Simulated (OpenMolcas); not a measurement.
**MgNH2Cl (SMILES [NH2][Mg][Cl]): SVWN5/6-311++G(2d,2p) (PCM cyclohexane)**

What is the energy difference between two shapes of MgNH2Cl at SVWN5/6-311++G(2d,2p) (PCM cyclohexane)? 

The calculation is run with OpenMolcas 26.06.

1 further run of the same task is left out (set aside as unsound or not needed).

## 1. The system as given

MgNH2Cl has 5 atoms, charge 0, and is taken as a singlet. As SMILES, `[NH2][Mg][Cl]`. The coordinates come from a PBE0-D4/def2-TZVP relaxation.

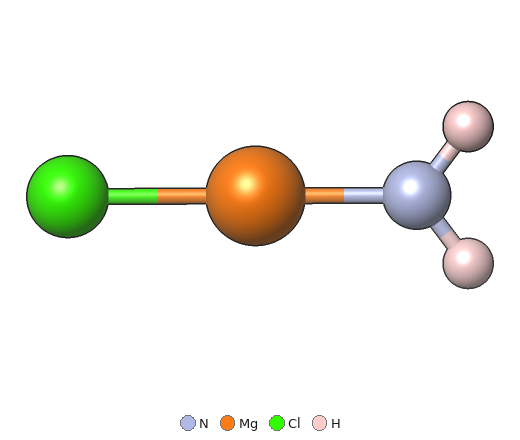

The structure, seen from a chosen angle (nitrogen light blue, magnesium orange, chlorine green, hydrogen pink).

## 2. Energy and gradient at SVWN5/6-311++G(2d,2p) (PCM cyclohexane)

calc.input reads:

```
&GATEWAY
 BASLIB = $CurrDir
 COORD
 5
 bohr
 N     -1.16728383     1.02914485    -0.84017224
 Mg     1.18013396    -1.06164814     0.78990552
 Cl     3.91607945    -3.49750511     2.68964719
 H     -1.48853727     2.87068296    -0.46884105
 H     -2.34609498     0.52024160    -2.24877409
 BASIS = 6-311ppG2d2p
 GROUP = NoSym
 RF-INPUT
 PCM-Model
 Solvent=cyclohexane
 End of RF-Input

&SEWARD

&SCF
 KSDFT = SVWN5
 PRORBITALS = 1

&ALASKA
```

The basis set 6-311++G(2d,2p) is read from a file made from the Basis Set Exchange's data (not shown).

Started as:

```bash
$ export MOLCAS_MEM=1860
$ pymolcas calc.input > calc.log
```

The program printed, shortened:

```text
--- Start Module: gateway ---
[...]
--- Stop Module: gateway /rc=_RC_ALL_IS_WELL_ ---
[...]
      Basis functions          117
[...]
--- Start Module: scf ---
[...]
       Convergence after  14 Iterations
[...]
::    Total KS-DFT energy                            -713.5017272023
[...]
      Total spin, S                                     0.0000000000
[...]
      Total electronic charge=   38.000000
      Total            charge=   -0.000000
[...]
      Dipole Moment (debye):
      Origin of the operator (angstrom)=    1.0237   -0.9171    0.6952
                   X= -1.6488E+00               Y=  1.4658E+00               Z= -1.1413E+00           Total=  2.4838E+00
      Quadrupole Moment (debye*angstrom):
[...]
--- Stop Module: scf /rc=_RC_ALL_IS_WELL_ ---
[...]
--- Start Module: alaska ---
[...]
 *              Molecular gradients               *
 **************************************************
  Irreducible representation: a
 ------------------------------------------------------------------------------------------
                              X                       Y                       Z
 ------------------------------------------------------------------------------------------
  N1               -4.58663036993556E-03    4.11600116685440E-03   -3.15077030221955E-03
  MG2               1.46343156214090E-04   -3.03826624353576E-04    1.24068787357157E-04
  CL3              -1.60813328224130E-03    1.53340362681753E-03   -1.15029377188147E-03
  H4                1.11060468411150E-03   -9.71258936887853E-03   -2.54247098554261E-03
  H5                5.91185973524055E-03    3.44494224413139E-03    7.41642066470805E-03
 ------------------------------------------------------------------------------------------
--- Stop Module: alaska /rc=_RC_ALL_IS_WELL_ ---
[...]
```

It took 22 s on 1 thread of Arm Neoverse V2, shared host; peak memory 0.72 GiB.

## 3. The distorted shape at the same level

calc.inp reads:

```
>>> EXPORT MOLCAS_PRINT=2

&gateway
 baslib=$CurrDir
 coord
 5
 bohr
 N     -1.16174315     1.01066144    -0.78954080
 Mg     1.16718934    -1.01058018     0.81288459
 Cl     3.86437087    -3.46151717     2.69724578
 H     -1.45543494     2.84902669    -0.51434377
 H     -2.34951917     0.52008098    -2.26108943
 basis=6-311ppG2d2p
 group=NoSym
 rf-input
 PCM-Model
 Solvent=cyclohexane
 End of RF-Input

&seward

&scf
 ksdft=SVWN5
 prorbitals=1

&alaska
```

The basis set 6-311++G(2d,2p) is read from a file made from the Basis Set Exchange's data (not shown).

Started as:

```bash
$ export MOLCAS_MEM=1860
$ pymolcas calc.inp > calc.log
```

The program printed, shortened:

```text
--- Start Module: gateway ---
[...]
--- Stop Module: gateway /rc=_RC_ALL_IS_WELL_ ---
[...]
      Basis functions          117
[...]
--- Start Module: scf ---
[...]
       Convergence after  14 Iterations
[...]
::    Total KS-DFT energy                            -713.5003390767
[...]
      Total spin, S                                     0.0000000000
[...]
      Total electronic charge=   38.000000
      Total            charge=   -0.000000
[...]
      Dipole Moment (debye):
      Origin of the operator (angstrom)=    1.0095   -0.9016    0.7056
                   X= -1.6018E+00               Y=  1.6061E+00               Z= -1.2306E+00           Total=  2.5807E+00
      Quadrupole Moment (debye*angstrom):
[...]
--- Stop Module: scf /rc=_RC_ALL_IS_WELL_ ---
[...]
--- Start Module: alaska ---
[...]
 *              Molecular gradients               *
 **************************************************
  Irreducible representation: a
 ------------------------------------------------------------------------------------------
                              X                       Y                       Z
 ------------------------------------------------------------------------------------------
  N1                1.54586533317933E-02    1.20380523575334E-02    2.01878657318586E-02
  MG2              -5.91526008250565E-03    5.33969587004846E-03   -3.89875158556752E-03
  CL3              -3.71712924431300E-03    3.35143309697550E-03   -2.64005891492314E-03
  H4                1.89702248514922E-03   -2.21594639867346E-02   -5.36574062355399E-03
  H5               -6.82917383925830E-03    5.25800382477293E-04   -7.51675286940534E-03
 ------------------------------------------------------------------------------------------
--- Stop Module: alaska /rc=_RC_ALL_IS_WELL_ ---
[...]
```

It took 22 s on 1 thread of Arm Neoverse V2, shared host; peak memory 0.72 GiB.

## 4. Summary of results

Level: SVWN5/6-311++G(2d,2p) (PCM cyclohexane).

| quantity | value |
| --- | --- |
| first shape: total energy | -713.50173 Eh |
| first shape: dipole moment | 2.48 D |
| first shape: HOMO energy | -5.30 eV |
| first shape: LUMO energy | -1.80 eV |
| first shape: HOMO–LUMO gap | 3.50 eV |
| first shape: largest force on an atom | 0.519 eV/Å |
| distorted shape: total energy | -713.50034 Eh |
| distorted shape: dipole moment | 2.58 D |
| distorted shape: HOMO energy | -5.34 eV |
| distorted shape: LUMO energy | -1.76 eV |
| distorted shape: HOMO–LUMO gap | 3.59 eV |
| distorted shape: largest force on an atom | 1.447 eV/Å |
| energy change with the atoms displaced | 0.038 eV |

**Reading.** With the atoms displaced the energy rises by 0.04 eV (3.6 kJ/mol). The first shape isn't relaxed at this level, so the change isn't measured from a minimum. The largest force (first shape) is 0.52 eV/Å: the shape isn't a stationary point for this species at this level.
